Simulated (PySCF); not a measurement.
# CHAl2Cl6F: what the fields show

```xyz
11

F     2.8400    1.8489   -0.0249
Al    2.4696    0.3377    0.5220
Cl    3.7740   -1.0057    1.2607
Cl    0.7176    0.6450    1.8227
Al   -0.5193    0.3786    0.0464
C    -1.9815   -1.0141    0.3781
Cl   -2.1889   -0.5742   -1.3800
Cl   -2.9755   -2.3741    0.7674
Cl   -2.5921    0.4716    1.2419
Cl    1.1577   -0.4968   -1.0391
H    -0.6964    1.7857   -0.5413
```

Geometry: GFN2-xTB.

The calculation used PySCF 2.14.0, PBE0/pcSseg-1, SCF density, gas phase, non-relativistic.

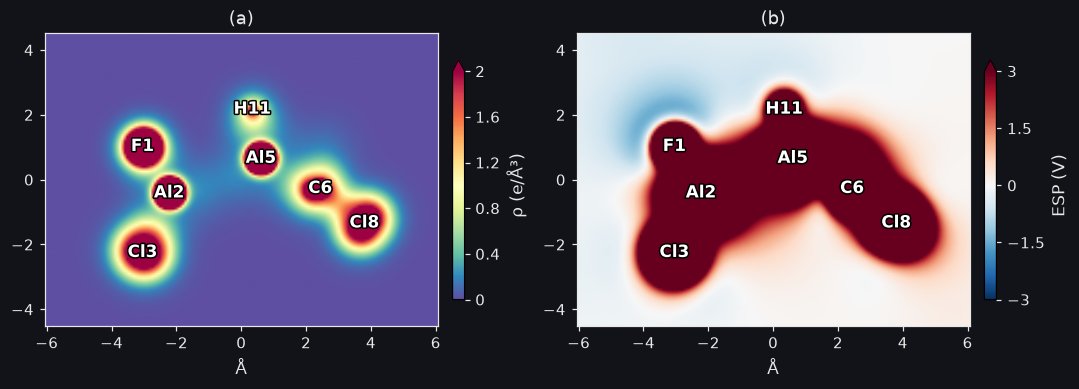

Figure 1. (a) electron density; (b) electrostatic potential on the plane of atoms C6, Al5 and H11.

> Interpret the plot.

The plane passes through F, Al, Cl, C and H nuclei. Al–F (1.65 Å): the density is about 0.86 e/Å³ at the midpoint. C–Cl (1.73 Å): ρ is about 1.5 e/Å³ halfway. Al–Cl (2.01 Å): the density is about 0.86 e/Å³ at the midpoint. C–Al (2.05 Å): the density is about 0.53 e/Å³ at the midpoint. Al–H (1.54 Å): ρ at the midpoint is about 0.62 e/Å³. In this plane, outside the dense part of the molecule, the potential is most negative (−1.5 V) near F1.

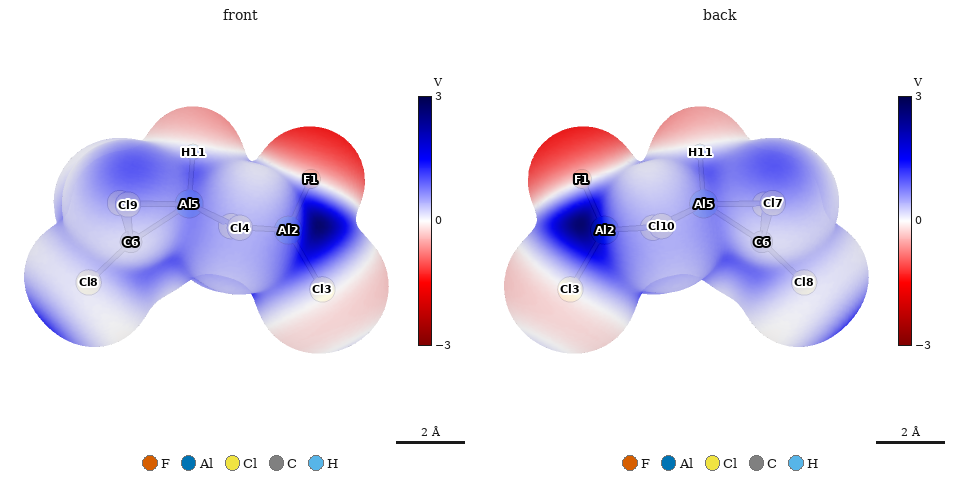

Figure 2. The molecular electrostatic potential painted on the density surface at 0.002 e/bohr³, seen from the front and from behind; red is negative and blue positive.

> Describe the electrostatic potential map.

The most negative region (about −1.3 V) lies over F1, the most positive (about +2.5 V) over Al2. Cl8 shows a σ-hole: about +1.2 V at the tip opposite its bond, against about +0.1 V on its flanks.

> What dipole moment does the calculation give?

Its dipole moment is 2.20 D.

Time and hardware: the PBE0/pcSseg-1 NMR shielding run behind this (11 atoms in its input) took 2 min on one thread of Arm Neoverse N1, with a peak memory of 1 GiB. The host was shared with other jobs, which can slow a run.
